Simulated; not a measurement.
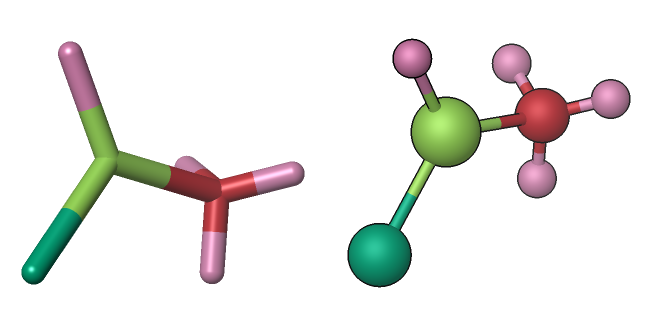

Source: calculation with the program.

Both panels show the same species. Colours: carbon red, aluminium green, chlorine teal, hydrogen pink.

Geometry: moved along internal coordinates away from the minimum.

Description:

Formula CH₄AlCl. As SMILES it reads `[CH3][AlH][Cl]`. Coordination, clear cases only: 1 Al trigonal planar.

Run time: the PBE-D4/def2-TZVPP run behind this (7 atoms in its input) took 1.1 s of wall time on 2 threads (processor not recorded). The program was a development build.
